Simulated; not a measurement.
C₆H₃Li₃

Input file:

```
crystal:
  periodic: [false, false, false]
  atoms:
    - symbol: C
      position_ang: [1.053460, 1.469925, -1.296022]
    - symbol: C
      position_ang: [1.458588, 2.629695, -1.163586]
    - symbol: C
      position_ang: [-0.556568, 0.551184, 2.082416]
    - symbol: C
      position_ang: [-1.124770, -0.015867, 3.021743]
    - symbol: C
      position_ang: [-0.497487, -2.020816, -0.786615]
    - symbol: C
      position_ang: [-0.333440, -2.613981, -1.858053]
    - symbol: Li
      position_ang: [0.456260, -0.410136, -1.666801]
    - symbol: Li
      position_ang: [0.382276, 1.605804, 0.655834]
    - symbol: Li
      position_ang: [-0.839593, -1.195243, 1.010655]
    - symbol: H
      position_ang: [1.837465, 3.637739, -1.120324]
    - symbol: H
      position_ang: [-1.610638, -0.446377, 3.882072]
    - symbol: H
      position_ang: [-0.225544, -3.191928, -2.761329]
basis:
  gaussian:
    orbitals: def2-SVPD
hamiltonian:
  xc: pbe0
output:
  forces: true
  orbitals: {seedname: orbitals}
```

Launched as:

```sh
dft run input.yaml --threads 2 --pin off --max-ram 4350MiB --events-out events.jsonl --progress --plain --runs-dir runs
```

Geometry: B3LYP-D3(BJ)/def2-SVP.

All numbers below come from isolated molecule in a Gaussian basis; Kohn-Sham density functional theory, functional PBE0.

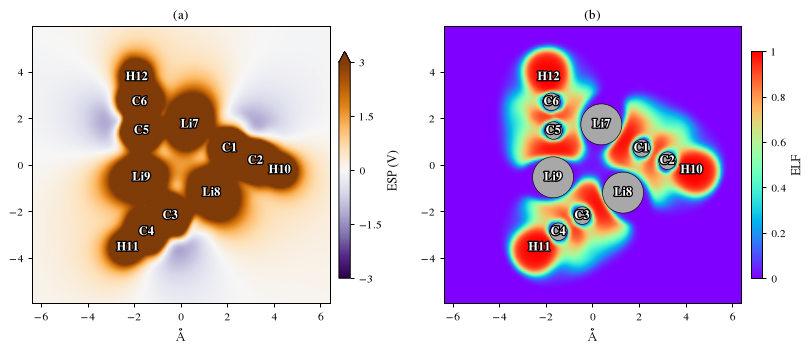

Figure 1. (a) molecular electrostatic potential; (b) ELF on the molecular plane. Grey discs cover the atomic cores in the ELF map.

What do the fields say about this system?

Answer. The section cuts through C, Li and H sites.
C–C (1.24 Å): the ELF peaks at about 0.90 between the atoms; a multiple bond.
C–Li (2.01 Å): the ELF peaks at about 1 in the valence shell of C, 0.8 Å from its nucleus, and is about 0.90 at the midpoint.
C–H (1.08 Å): the ELF climbs to about 1 towards the hydrogen, as it does in any bond to H; a covalent bond by its length.
C–Li (2.07 Å): the ELF peaks at about 0.70 in the valence shell of C, 0.9 Å from its nucleus, and is about 0.55 at the midpoint.
In this plane, outside the dense part of the molecule, the potential is most negative (−1.3 V) near C1, C3 and C5.

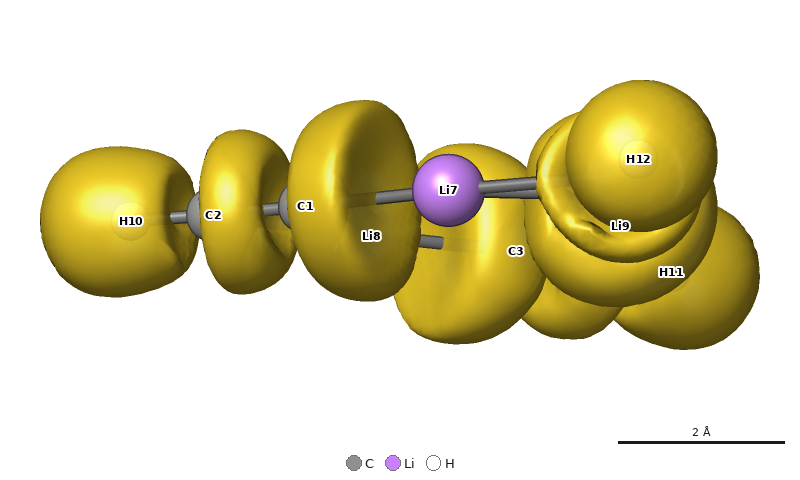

Figure 2. Isosurface of the ELF at 0.75 (yellow), seen from one side. Only the valence region is drawn (cores and ρ < 0.01 e/Å³ removed).

Describe the localisation domains.

Answer. The surface consists of three regions between bonded C–C atoms (shared pairs), three regions around hydrogen nuclei and three lobes of the valence shell of C pointing towards Li.

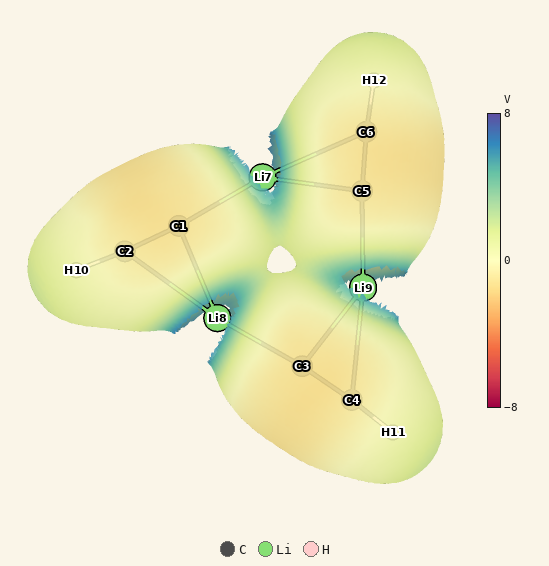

Figure 3. The electrostatic potential painted on the density surface at 0.004 e/bohr³, seen across its widest extent; red is negative and blue positive.

Which sites attract a positive test charge, and which a negative one?

Answer. A positive charge is drawn to the negative regions and a negative charge to the positive ones. The most negative region (about −1.3 V) lies over the π face of the C atoms, the most positive (about +5.8 V) over Li7, Li8 and Li9.

How polar is the molecule by this calculation?

Answer. Its dipole moment is zero.

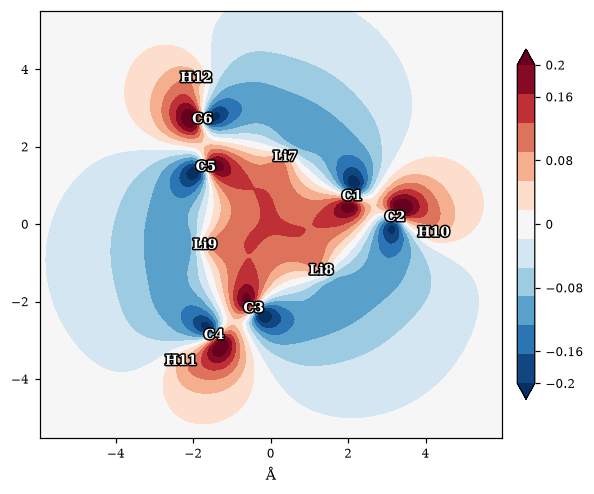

Figure 4. The LUMO on the molecular plane (values in Å⁻³ᐟ²; the overall sign is arbitrary).

Where does this orbital lie, and at what energy?

Answer. By Hirshfeld shares it lies mainly on Li7 (about 15 %), Li8 (about 15 %), Li9 (about 15 %), C1 (about 10 %), C5 (about 10 %) and C3 (about 10 %); it is symmetric in the molecular plane (an in-plane orbital: σ, lone-pair or in-plane π type). Its energy is −0.82 eV.

Run time: the run behind this (12 atoms in its input) took 5.4 s of wall time on 2 threads of Intel Xeon Platinum 8488C (Sapphire Rapids). The host was shared with other jobs. The program was a development build.
